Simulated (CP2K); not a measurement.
# UPBE/TZV2P-MOLOPT-PBE-GTH (core potential) run of CaH (SMILES [CaH])

Aim: the energy change on altering one bond length of CaH at UPBE/TZV2P-MOLOPT-PBE-GTH (core potential), from 2 runs. 

The results are computed with CP2K 2026.2.

## 1. Starting point

CaH has 2 atoms, charge 0, and is taken as a doublet. SMILES: `[CaH]`. The coordinates come from a PBE0-D4/def2-TZVP relaxation.

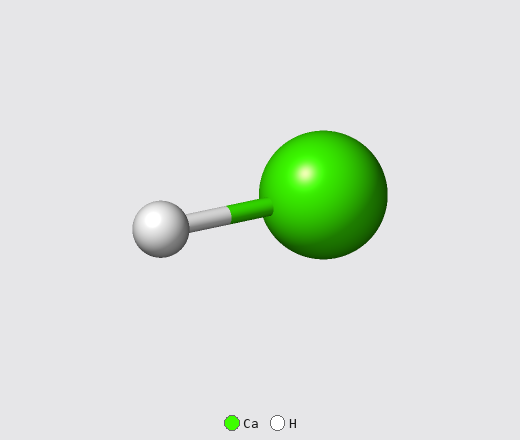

Viewed from a chosen angle; calcium green, hydrogen white.

## 2. A single-point energy at UPBE/TZV2P-MOLOPT-PBE-GTH (core potential)

molecule.inp

```
&GLOBAL
    PROJECT molecule
    RUN_TYPE ENERGY
    PRINT_LEVEL MEDIUM
&END GLOBAL

&FORCE_EVAL
    METHOD Quickstep
    &DFT
        BASIS_SET_FILE_NAME BASIS_MOLOPT_UZH
        POTENTIAL_FILE_NAME POTENTIAL_UZH
        MULTIPLICITY 2
        LSD T
        &QS
            METHOD GPW
            EPS_DEFAULT 1.0E-10
        &END QS
        # plane-wave cutoff in Ry
        &MGRID
            CUTOFF 400
            REL_CUTOFF 50
            NGRIDS 4
        &END MGRID
        &POISSON
            PERIODIC NONE
            POISSON_SOLVER MULTIPOLE
        &END POISSON
        # SCF settings
        &SCF
            SCF_GUESS ATOMIC
            EPS_SCF 1.0E-06
            MAX_SCF 80
            ADDED_MOS 10
            &DIAGONALIZATION
                ALGORITHM STANDARD
            &END DIAGONALIZATION
            &MIXING
                METHOD DIRECT_P_MIXING
                ALPHA 0.4
            &END MIXING
        &END SCF
        # exchange and correlation
        &XC
            &XC_FUNCTIONAL PBE
            &END XC_FUNCTIONAL
        &END XC
        # extra output
        &PRINT
            &MOMENTS
                PERIODIC F
                REFERENCE COM
                MAX_MOMENT 1
            &END MOMENTS
            &MO ON
                ENERGIES T
                OCCUPATION_NUMBERS T
                NDIGITS 6
                &EACH
                    QS_SCF 0
                &END EACH
                ADD_LAST NUMERIC
            &END MO
            &HIRSHFELD OFF
            &END HIRSHFELD
        &END PRINT
    &END DFT
    # atoms, cell and kinds
    &SUBSYS
        &CELL
            ABC 9.4 9.4 11.4
            PERIODIC NONE
        &END CELL
        &COORD
            Ca     0.000000     0.000000     0.020040
            H      0.000000     0.000000     2.009840
        &END COORD
        &TOPOLOGY
            &CENTER_COORDINATES
            &END CENTER_COORDINATES
        &END TOPOLOGY
        &KIND Ca
            BASIS_SET TZV2P-MOLOPT-PBE-GTH-q10
            POTENTIAL GTH-PBE-q10
        &END KIND
        &KIND H
            BASIS_SET TZV2P-MOLOPT-PBE-GTH-q1
            POTENTIAL GTH-PBE-q1
        &END KIND
    &END SUBSYS
&END FORCE_EVAL
```

Command:

```bash
$ OMP_NUM_THREADS=1 cp2k.psmp -i molecule.inp > molecule.out 2>&1
```

Log:

```text
CP2K| version string:                                       CP2K version 2026.2
[...]
 GLOBAL| Method name                                                        CP2K
[...]
 GLOBAL| Run type                                                         ENERGY
[...]
 DFT| Spin unrestricted (spin-polarized) Kohn-Sham calculation               UKS
 DFT| Multiplicity                                                             2
[...]
 DFT| Charge                                                                   0
[...]
 FUNCTIONAL| PBE:
 QS| Method:                                                                 GPW
[...]
 QS| Density cutoff [a.u.]:                                                200.0
[...]
 QS| Relative density cutoff [a.u.]:                                        25.0
[...]
                             - Atoms:                                          2
[...]
                             - Spherical basis functions:                     37
[...]
 Number of electrons:                                                          6
[...]
     1 P_Mix/Diag. 0.40E+00    1.7     0.47780853       -37.1889871912 -3.72E+01
[...]
    14 DIIS/Diag.  0.85E-07    1.8     0.00000037       -37.2377321396 -9.88E-13
  *** SCF run converged in    14 steps ***
[...]
  Overlap energy of the core charge distribution:               0.00000000000000
  Self energy of the core charge distribution:                -78.82523778187152
  Core Hamiltonian energy:                                     18.38112955963841
  Hartree energy:                                              28.59622925297481
  Exchange-correlation energy:                                 -5.38985317036603
  Total energy:                                               -37.23773213962433
[...]
  Ideal and single determinant S**2 :                    0.750000       0.750703
[...]
                     Mulliken Population Analysis
 #  Atom  Element  Kind  Atomic population (alpha,beta) Net charge  Spin moment
       1     Ca       1         5.344585     4.428272     0.227143     0.916312
       2     H        2         0.655415     0.571728    -0.227143     0.083688
 # Total charge and spin        6.000000     5.000000     0.000000     1.000000
[...]
  Dipole moment [Debye]
    X= -0.1401446E-09 Y= -0.1401564E-09 Z= -0.2797135E+01  Total=      2.7971352
 ENERGY| Total FORCE_EVAL ( QS ) energy [hartree]            -37.237732139624327
[...]
```

Run time: 27 s. Hardware: 1 thread of Arm Neoverse V2, shared host; peak memory 1.1 GiB.

## 3. The distorted shape at the same level

job.inp

```
&GLOBAL
   PROJECT job
   RUN_TYPE ENERGY
   PRINT_LEVEL MEDIUM
&END GLOBAL

&FORCE_EVAL
   METHOD Quickstep
   &DFT
      BASIS_SET_FILE_NAME BASIS_MOLOPT_UZH
      POTENTIAL_FILE_NAME POTENTIAL_UZH
      CHARGE 0
      MULTIPLICITY 2
      LSD T
      &QS
         METHOD GPW
         EPS_DEFAULT 1.0E-10
      &END QS
      # real-space grids
      &MGRID
         CUTOFF 400
         REL_CUTOFF 50
         NGRIDS 4
      &END MGRID
      # no periodic images
      &POISSON
         PERIODIC NONE
         POISSON_SOLVER MULTIPOLE
      &END POISSON
      # SCF settings
      &SCF
         SCF_GUESS ATOMIC
         EPS_SCF 1.0E-06
         MAX_SCF 50
         &OT ON
            MINIMIZER DIIS
            PRECONDITIONER FULL_ALL
         &END OT
         &OUTER_SCF
            EPS_SCF 1.0E-06
            MAX_SCF 5
         &END OUTER_SCF
      &END SCF
      &XC
         &XC_FUNCTIONAL PBE
         &END XC_FUNCTIONAL
      &END XC
      &PRINT
         &MOMENTS
            PERIODIC F
            REFERENCE COM
            MAX_MOMENT 1
         &END MOMENTS
         &MO_CUBES
            NLUMO 3
            NHOMO -1
            WRITE_CUBE F
         &END MO_CUBES
         &HIRSHFELD OFF
         &END HIRSHFELD
      &END PRINT
   &END DFT
   &SUBSYS
      # vacuum box
      &CELL
         ABC [angstrom] 9.4 9.4 12.4
         PERIODIC NONE
      &END CELL
      &COORD
         Ca     0.000000     0.000000    -0.974860
         H      0.000000     0.000000     2.009840
      &END COORD
      &TOPOLOGY
         &CENTER_COORDINATES
         &END CENTER_COORDINATES
      &END TOPOLOGY
      &KIND Ca
         BASIS_SET TZV2P-MOLOPT-PBE-GTH-q10
         POTENTIAL GTH-PBE-q10
      &END KIND
      &KIND H
         BASIS_SET TZV2P-MOLOPT-PBE-GTH-q1
         POTENTIAL GTH-PBE-q1
      &END KIND
   &END SUBSYS
&END FORCE_EVAL
```

Command:

```bash
$ OMP_NUM_THREADS=1 cp2k.psmp job.inp > job.out
```

Log:

```text
CP2K| version string:                                       CP2K version 2026.2
[...]
 GLOBAL| Method name                                                        CP2K
[...]
 GLOBAL| Run type                                                         ENERGY
[...]
 DFT| Spin unrestricted (spin-polarized) Kohn-Sham calculation               UKS
 DFT| Multiplicity                                                             2
[...]
 DFT| Charge                                                                   0
[...]
 FUNCTIONAL| PBE:
 QS| Method:                                                                 GPW
[...]
 QS| Density cutoff [a.u.]:                                                200.0
[...]
 QS| Relative density cutoff [a.u.]:                                        25.0
[...]
                             - Atoms:                                          2
[...]
                             - Spherical basis functions:                     37
[...]
 Number of electrons:                                                          6
[...]
     1 OT DIIS     0.15E+00    1.9     0.05454018       -37.0065067283 -3.70E+01
[...]
    16 OT DIIS     0.15E+00    2.1     0.00000098       -37.1964495506 -1.26E-10
  *** SCF run converged in    16 steps ***
[...]
  Overlap energy of the core charge distribution:               0.00000000000000
  Self energy of the core charge distribution:                -78.82523778187152
  Core Hamiltonian energy:                                     18.16048594832210
  Hartree energy:                                              28.75943943616989
  Exchange-correlation energy:                                 -5.29113715321579
  Total energy:                                               -37.19644955059532
[...]
                     Mulliken Population Analysis
 #  Atom  Element  Kind  Atomic population (alpha,beta) Net charge  Spin moment
       1     Ca       1         5.196316     4.596354     0.207330     0.599962
       2     H        2         0.803684     0.403646    -0.207330     0.400038
 # Total charge and spin        6.000000     5.000000    -0.000000     1.000000
[...]
  Dipole moment [Debye]
    X= -0.6322910E-04 Y=  0.4548867E-04 Z= -0.4095346E+01  Total=      4.0953463
[...]
 WARNING : did not converge in ot_eigensolver
 number of iterations          299  exceeded maximum
 current gradient / target gradient   1.5066107100808292E-004  /    1.0000000000000001E-005
[...]
 HOMO - LUMO gap [eV] :    1.254953
 ENERGY| Total FORCE_EVAL ( QS ) energy [hartree]            -37.196449550595318
[...]
```

It took 38 s on 1 thread of Arm Neoverse V2, shared host; peak memory 1.1 GiB.

## 4. Results

Level: UPBE/TZV2P-MOLOPT-PBE-GTH (core potential).

```
                                                          quantity         value
                                         first shape: total energy  -37.23773 Eh
                                        first shape: dipole moment        2.80 D
                   first shape: HOMO energy (highest over α and β)      -3.23 eV
                    first shape: LUMO energy (lowest over α and β)      -2.40 eV
                                                 first shape: ⟨S²⟩         0.751
                                     distorted shape: total energy  -37.19645 Eh
                                    distorted shape: dipole moment        4.10 D
               distorted shape: HOMO energy (highest over α and β)      -3.82 eV
                distorted shape: LUMO energy (lowest over α and β)      -2.98 eV
                                             distorted shape: ⟨S²⟩         0.768
energy change with the Ca1–H2 bond stretched from 1.990 to 2.985 Å      1.123 eV
```

What this shows: With the Ca1–H2 bond stretched from 1.990 to 2.985 Å the energy rises by 1.12 eV (108 kJ/mol). The first shape isn't relaxed at this level, so the change isn't measured from a minimum.
